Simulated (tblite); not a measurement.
## Geometry relaxation of C5H16OSi2 (part 1 of 2)

System: C5H16OSi2.
Method: GFN2-xTB geometry optimisation, gas phase (tblite 0.8.0).

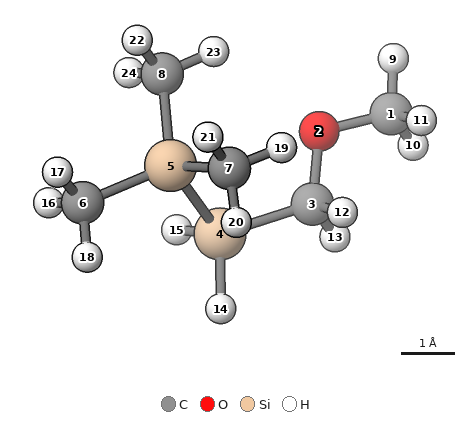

**Figure 1.** The input geometry (ball-and-stick view, seen at a tilt; atoms are numbered from 1 in the order of the input). Bond lengths as drawn: C–H 1.08 to 1.10 Å, C–O 1.43 to 1.45 Å, C–Si 1.85 to 1.88 Å, H–Si 1.48 to 1.50 Å and Si–Si 2.33 Å.

The input
```
{"job": {"xc": "GFN2-xTB", "basis": "xTB", "kind": "relax"}, "charge": 0, "multiplicity": 1}
C      3.281800     1.583500     0.090500
O      2.144000     0.822500    -0.329200
C      2.041400    -0.404600     0.431500
Si     0.597600    -1.504000    -0.045600
Si    -1.386500    -0.319200     0.239500
C     -2.805000    -1.494500    -0.061600
C     -1.423200     0.345600     1.968900
C     -1.410500     1.074200    -1.002400
H      3.310500     2.494500    -0.510400
H      4.195000     1.025400    -0.066000
H      3.177300     1.865100     1.143200
H      1.940100    -0.150900     1.493100
H      2.952400    -0.973400     0.309800
H      0.565600    -2.698000     0.860100
H      0.701000    -1.986100    -1.439300
H     -2.770200    -1.908700    -1.058500
H     -3.758300    -0.977800     0.064000
H     -2.776700    -2.332000     0.650900
H     -0.583900     1.021300     2.164900
H     -1.370100    -0.467200     2.711800
H     -2.350700     0.907600     2.158000
H     -2.350400     1.639400    -0.926900
H     -0.583200     1.774800    -0.831800
H     -1.349400     0.682300    -2.031000
```

The first line tells a small driver script what to run in tblite; the rest is the geometry in Å.

Launch command:
```bash
OMP_NUM_THREADS=1 python <driver script> task.json out
```

Output
```
step      E/eV     max force
  0    -716.52781    1.566
  1    -716.65279    0.517
  2    -716.67646    0.350
  3    -716.69346    0.319
  4    -716.72359    0.634
  5    -716.75030    0.649
  6    -716.77277    0.406
  7    -716.78526    0.181
  8    -716.79178    0.157
  9    -716.79599    0.178
 10    -716.80006    0.178
 11    -716.80364    0.164
 12    -716.80673    0.127
 13    -716.80972    0.114
 14    -716.81315    0.130
 15    -716.81676    0.138
 16    -716.81987    0.149
 17    -716.82243    0.147
 18    -716.82478    0.128
 19    -716.82712    0.112
 20    -716.82947    0.121
 21    -716.83168    0.084
 22    -716.83369    0.082
 23    -716.83557    0.089
 24    -716.83730    0.103
 25    -716.83869    0.095
 26    -716.83972    0.076
 27    -716.84053    0.057
 28    -716.84128    0.072
 29    -716.84192    0.063
 30    -716.84235    0.038
 31    -716.84235    0.038
 32    -716.84249    0.028
 33    -716.84270    0.026
 34    -716.84277    0.028
 35    -716.84302    0.026
 36    -716.84317    0.031
 37    -716.84334    0.032
 38    -716.84349    0.031
 39    -716.84363    0.023
 40    -716.84375    0.020
 41    -716.84388    0.033
 42    -716.84405    0.037
 43    -716.84428    0.036
 44    -716.84452    0.040
 45    -716.84471    0.033
 46    -716.84487    0.038
 47    -716.84500    0.031
 48    -716.84512    0.023
 49    -716.84522    0.024
 50    -716.84536    0.043
 51    -716.84558    0.057
 52    -716.84591    0.055
 53    -716.84624    0.049
 54    -716.84648    0.046
 55    -716.84664    0.042
 56    -716.84683    0.047
 57    -716.84707    0.044
 58    -716.84729    0.033
 59    -716.84744    0.025
 60    -716.84755    0.025
 61    -716.84769    0.032
 62    -716.84789    0.041
 63    -716.84812    0.037
 64    -716.84832    0.029
 65    -716.84851    0.034
 66    -716.84874    0.038
 67    -716.84900    0.047
 68    -716.84920    0.036
 69    -716.84932    0.023
 70    -716.84941    0.022
 71    -716.84952    0.031
 72    -716.84968    0.041
 73    -716.84986    0.045
 74    -716.85005    0.040
 75    -716.85022    0.032
 76    -716.85038    0.030
 77    -716.85050    0.029
 78    -716.85060    0.030
 79    -716.85072    0.035
 80    -716.85087    0.045
 81    -716.85108    0.054
 82    -716.85136    0.051
 83    -716.85167    0.043
 84    -716.85192    0.044
 85    -716.85220    0.045
 86    -716.85246    0.041
 87    -716.85266    0.028
 88    -716.85280    0.021
 89    -716.85293    0.029
 90    -716.85304    0.033
 91    -716.85316    0.031
 92    -716.85326    0.025
 93    -716.85336    0.021
 94    -716.85346    0.023
 95    -716.85357    0.020
 96    -716.85364    0.015
 97    -716.85369    0.014
 98    -716.85374    0.014
 99    -716.85380    0.018
100    -716.85388    0.023
101    -716.85397    0.021
102    -716.85405    0.020
103    -716.85411    0.019
104    -716.85417    0.016
105    -716.85423    0.018
106    -716.85429    0.017
107    -716.85435    0.021
108    -716.85442    0.025
109    -716.85450    0.024
110    -716.85457    0.026
111    -716.85463    0.019
112    -716.85467    0.014
113    -716.85470    0.012
114    -716.85473    0.016
115    -716.85475    0.016
116    -716.85478    0.011
117    -716.85480    0.009
118    -716.85483    0.011
119    -716.85485    0.016
120    -716.85488    0.016
121    -716.85492    0.016
122    -716.85495    0.014
123    -716.85498    0.014
124    -716.85502    0.019
125    -716.85507    0.018
126    -716.85510    0.019
127    -716.85513    0.013
128    -716.85515    0.014
129    -716.85519    0.016
130    -716.85526    0.031
131    -716.85537    0.041
132    -716.85548    0.035
133    -716.85556    0.017
134    -716.85563    0.018
135    -716.85569    0.021
136    -716.85577    0.028
137    -716.85584    0.024
138    -716.85592    0.025
139    -716.85602    0.033
140    -716.85615    0.028
141    -716.85627    0.027
142    -716.85635    0.015
143    -716.85640    0.015
144    -716.85644    0.012
145    -716.85647    0.013
146    -716.85650    0.014
147    -716.85653    0.013
148    -716.85657    0.014
149    -716.85659    0.011
150    -716.85661    0.011
151    -716.85663    0.012
152    -716.85666    0.013
153    -716.85672    0.020
154    -716.85679    0.022
155    -716.85686    0.022
156    -716.85694    0.019
157    -716.85703    0.020
158    -716.85713    0.026
159    -716.85725    0.025
160    -716.85735    0.025
161    -716.85744    0.025
162    -716.85750    0.019
163    -716.85756    0.014
164    -716.85761    0.013
165    -716.85765    0.013
166    -716.85767    0.014
167    -716.85770    0.011
168    -716.85773    0.012
169    -716.85777    0.016
170    -716.85780    0.017
171    -716.85784    0.016
172    -716.85789    0.015
173    -716.85795    0.016
174    -716.85802    0.025
175    -716.85810    0.028
176    -716.85820    0.027
177    -716.85828    0.026
178    -716.85834    0.023
179    -716.85839    0.023
180    -716.85844    0.022
181    -716.85851    0.020
182    -716.85860    0.019
183    -716.85868    0.019
184    -716.85875    0.018
185    -716.85882    0.019
186    -716.85889    0.021
187    -716.85896    0.016
188    -716.85899    0.012
189    -716.85902    0.010
190    -716.85904    0.012
191    -716.85908    0.014
192    -716.85910    0.011
193    -716.85912    0.008
194    -716.85913    0.007
195    -716.85914    0.010
196    -716.85915    0.012
197    -716.85917    0.012
198    -716.85919    0.009
199    -716.85920    0.009
200    -716.85922    0.014
201    -716.85925    0.020
202    -716.85929    0.023
203    -716.85933    0.020
204    -716.85936    0.014
205    -716.85939    0.014
206    -716.85941    0.013
207    -716.85945    0.017
208    -716.85948    0.017
209    -716.85951    0.014
210    -716.85954    0.013
211    -716.85957    0.013
212    -716.85961    0.017
213    -716.85965    0.017
214    -716.85969    0.017
215    -716.85972    0.015
216    -716.85975    0.015
217    -716.85979    0.013
218    -716.85981    0.009
219    -716.85982    0.007
220    -716.85982    0.006
221    -716.85983    0.005
222    -716.85984    0.005
223    -716.85984    0.006
224    -716.85985    0.006
225    -716.85986    0.007
226    -716.85987    0.007
227    -716.85988    0.006
228    -716.85989    0.007
229    -716.85990    0.007
230    -716.85991    0.009
231    -716.85992    0.009
232    -716.85994    0.009
233    -716.85996    0.007
234    -716.85997    0.007
235    -716.85998    0.007
236    -716.85998    0.007
237    -716.85999    0.006
238    -716.85999    0.005
239    -716.85999    0.005
240    -716.86000    0.005
241    -716.86000    0.005
242    -716.86000    0.004
243    -716.86000    0.003
```

Trajectory as extended XYZ (Å, eV, eV/Å), 12 frames, from step=0 to step=243
```
24
Properties=species:S:1:pos:R:3:forces:R:3 step=0 energy=-716.52781
C     3.2818    1.5835    0.0905   -1.0390  -0.0350  -0.3160
O     2.1440    0.8225   -0.3292    0.4660  -0.4410   0.6680
C     2.0414   -0.4046    0.4315    0.2960   0.9030  -0.1760
Si    0.5976   -1.5040   -0.0456   -1.1300  -0.4050  -0.3310
Si   -1.3865   -0.3192    0.2395    1.2410  -0.6550  -0.5720
C    -2.8050   -1.4945   -0.0616   -0.7550  -0.4800   0.4050
C    -1.4232    0.3456    1.9689   -0.3350   0.4790   1.4530
C    -1.4105    1.0742   -1.0024   -0.3620   0.7990  -0.7040
H     3.3105    2.4945   -0.5104   -0.1120  -0.1290  -0.0380
H     4.1950    1.0254   -0.0660    0.3210  -0.2210   0.0350
H     3.1773    1.8651    1.1432    0.0880  -0.0700   0.0610
H     1.9401   -0.1509    1.4931    0.1460   0.0310   0.0900
H     2.9524   -0.9734    0.3098    0.5820  -0.1080   0.0540
H     0.5656   -2.6980    0.8601    0.3380   0.2930  -0.2830
H     0.7010   -1.9861   -1.4393    0.2470  -0.0310   0.2220
H    -2.7702   -1.9087   -1.0585   -0.0620  -0.0700  -0.1180
H    -3.7583   -0.9778    0.0640    0.0160  -0.2330  -0.0600
H    -2.7767   -2.3320    0.6509   -0.1000   0.3070  -0.3100
H    -0.5839    1.0213    2.1649   -0.2540  -0.1610  -0.0410
H    -1.3701   -0.4672    2.7118   -0.0530   0.3960  -0.2630
H    -2.3507    0.9076    2.1580    0.3620  -0.1600   0.1020
H    -2.3504    1.6394   -0.9269    0.3200  -0.0280  -0.1400
H    -0.5832    1.7748   -0.8318   -0.2860  -0.2840  -0.2040
H    -1.3494    0.6823   -2.0310    0.0670   0.3050   0.4640
24
Properties=species:S:1:pos:R:3:forces:R:3 step=22 energy=-716.83369
C     3.2094    1.5528    0.0662   -0.0450  -0.0380  -0.0210
O     2.1409    0.7026   -0.2538   -0.0420  -0.0360   0.0370
C     2.1309   -0.4878    0.5115    0.0220  -0.0070   0.0200
Si    0.6316   -1.5312   -0.0550    0.0530   0.0600   0.0010
Si   -1.3464   -0.3167    0.2089   -0.0160  -0.0230   0.0260
C    -2.8489   -1.4774   -0.0563    0.0440   0.0290   0.0100
C    -1.4632    0.3813    1.9925    0.0020  -0.0130  -0.0280
C    -1.4654    1.1376   -1.0280    0.0350  -0.0440   0.0110
H     3.1317    2.4171   -0.5922    0.0240   0.0050   0.0380
H     4.1738    1.0526   -0.0921    0.0020   0.0140  -0.0260
H     3.1594    1.8756    1.1157   -0.0180   0.0190  -0.0340
H     2.0797   -0.2383    1.5820    0.0130  -0.0340  -0.0150
H     3.0689   -1.0397    0.3573    0.0240   0.0470   0.0390
H     0.7510   -2.7546    0.7649   -0.0490   0.0040  -0.0290
H     0.9590   -1.9498   -1.4259   -0.0410  -0.0170  -0.0030
H    -2.8374   -1.9008   -1.0576   -0.0290   0.0040   0.0580
H    -3.7963   -0.9589    0.0731    0.0600  -0.0260  -0.0140
H    -2.8263   -2.3025    0.6515   -0.0260   0.0270  -0.0580
H    -0.6372    1.0598    2.1918   -0.0420  -0.0240   0.0200
H    -1.4153   -0.4241    2.7222    0.0040   0.0590  -0.0030
H    -2.3873    0.9284    2.1677    0.0430  -0.0240  -0.0230
H    -2.3871    1.7073   -0.9223    0.0730  -0.0360  -0.0090
H    -0.6275    1.8146   -0.8888   -0.0330   0.0280   0.0080
H    -1.4099    0.7719   -2.0497   -0.0560   0.0260  -0.0040
24
Properties=species:S:1:pos:R:3:forces:R:3 step=44 energy=-716.84452
C     3.1737    1.5523    0.0599    0.0010  -0.0050   0.0120
O     2.1077    0.6828   -0.2109   -0.0040   0.0260  -0.0160
C     2.1476   -0.5155    0.5418    0.0020   0.0320  -0.0140
Si    0.6547   -1.5457   -0.0600    0.0030  -0.0050   0.0080
Si   -1.3125   -0.3221    0.2130    0.0170   0.0020  -0.0180
C    -2.8239   -1.4633   -0.0580   -0.0120  -0.0100  -0.0020
C    -1.4577    0.3916    1.9855    0.0030   0.0020   0.0030
C    -1.4530    1.1302   -1.0219   -0.0010   0.0090  -0.0040
H     3.0672    2.4125   -0.6004   -0.0260  -0.0270   0.0140
H     4.1407    1.0677   -0.1290   -0.0100  -0.0090  -0.0150
H     3.1568    1.8894    1.1050   -0.0130   0.0000   0.0070
H     2.0880   -0.2871    1.6155    0.0210  -0.0030   0.0040
H     3.1055   -1.0271    0.3785   -0.0060  -0.0130   0.0080
H     0.7234   -2.7908    0.7283   -0.0030  -0.0140   0.0050
H     0.9672   -1.9515   -1.4382    0.0010   0.0130   0.0030
H    -2.8256   -1.8840   -1.0584    0.0060  -0.0030  -0.0150
H    -3.7601   -0.9286    0.0712   -0.0110   0.0140   0.0010
H    -2.8246   -2.2929    0.6417    0.0070  -0.0130   0.0130
H    -0.6461    1.0816    2.1963    0.0060   0.0050   0.0000
H    -1.4199   -0.3969    2.7319    0.0040  -0.0010   0.0070
H    -2.3899    0.9316    2.1285   -0.0020   0.0060   0.0010
H    -2.3699    1.6975   -0.8834   -0.0030   0.0020   0.0090
H    -0.6189    1.8154   -0.9055    0.0110  -0.0110  -0.0120
H    -1.4420    0.7728   -2.0477    0.0090   0.0060   0.0020
24
Properties=species:S:1:pos:R:3:forces:R:3 step=66 energy=-716.84874
C     3.0899    1.5559    0.0708    0.0050   0.0120   0.0040
O     2.0303    0.6712   -0.1645    0.0100  -0.0070   0.0130
C     2.1368   -0.5408    0.5595   -0.0070  -0.0080   0.0000
Si    0.6493   -1.5750   -0.0458    0.0340  -0.0090   0.0100
Si   -1.2966   -0.3188    0.2176   -0.0170  -0.0310   0.0140
C    -2.8068   -1.4612   -0.0656   -0.0040   0.0010   0.0020
C    -1.4301    0.4204    1.9813    0.0020  -0.0030  -0.0070
C    -1.4096    1.1283   -1.0249    0.0140  -0.0020  -0.0150
H     2.9190    2.4361   -0.5465   -0.0150   0.0140  -0.0050
H     4.0513    1.1018   -0.2025    0.0090   0.0060   0.0100
H     3.1307    1.8518    1.1274    0.0140   0.0060   0.0080
H     2.1092   -0.3399    1.6404    0.0000   0.0020  -0.0230
H     3.1032   -1.0207    0.3533   -0.0270   0.0050  -0.0110
H     0.7234   -2.8364    0.7158   -0.0130  -0.0030   0.0030
H     0.9684   -1.9475   -1.4319   -0.0020  -0.0080  -0.0020
H    -2.7930   -1.8784   -1.0684   -0.0070   0.0030   0.0120
H    -3.7474   -0.9312    0.0540    0.0090   0.0010   0.0040
H    -2.8092   -2.2942    0.6312   -0.0050   0.0150  -0.0030
H    -0.6133    1.1115    2.1696   -0.0030  -0.0040   0.0060
H    -1.3871   -0.3543    2.7421   -0.0010   0.0070  -0.0060
H    -2.3586    0.9678    2.1232    0.0060  -0.0080  -0.0020
H    -2.2843    1.7507   -0.8544    0.0050  -0.0010   0.0000
H    -0.5298    1.7590   -0.9518    0.0150   0.0240   0.0160
H    -1.4576    0.7636   -2.0463   -0.0220  -0.0110  -0.0260
```

Time and hardware: the GFN2-xTB geometry optimisation behind this (24 atoms in its input) took 3.8 s of wall time on one thread of Arm Neoverse N1. The host was shared, so the time is rough.
